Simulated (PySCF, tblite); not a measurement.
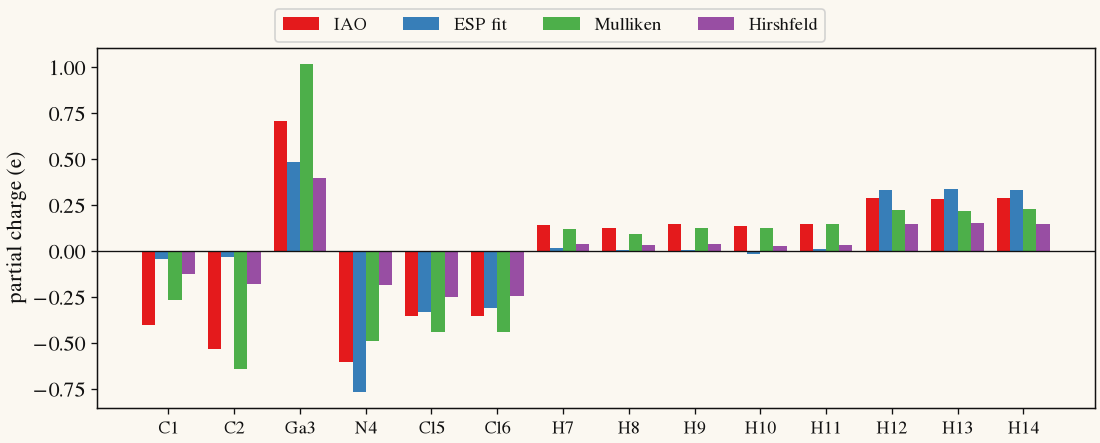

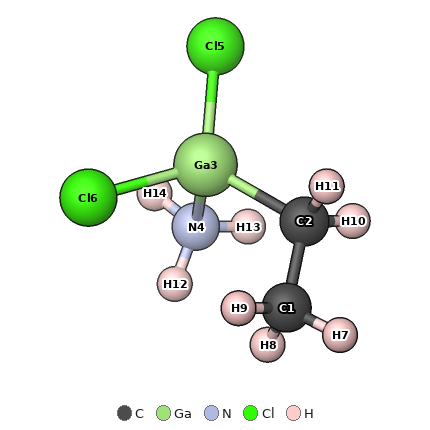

Atomic charges of C₂H₈Cl₂GaN, SMILES C[CH2][Ga-]([NH3+])([Cl])[Cl], singlet by 4 schemes, PBE0/pcSseg-1 with PySCF, at a GFN2-xTB geometry (a minimum by its frequencies).

Which scheme gives the smallest charges overall?

Hirshfeld: mean absolute charge Hirshfeld 0.14, ESP fit 0.22, IAO 0.32, Mulliken 0.33 e.

Which atom is the most negative in each scheme?

IAO: N4 (−0.61 e); ESP fit: N4 (−0.77 e); Mulliken: C2 (−0.64 e); Hirshfeld: Cl5 (−0.25 e) and Cl6 (−0.25 e).

Caveats: the tight-binding geometry is rougher than a DFT one and adds to the error; one conformer of a flexible molecule.
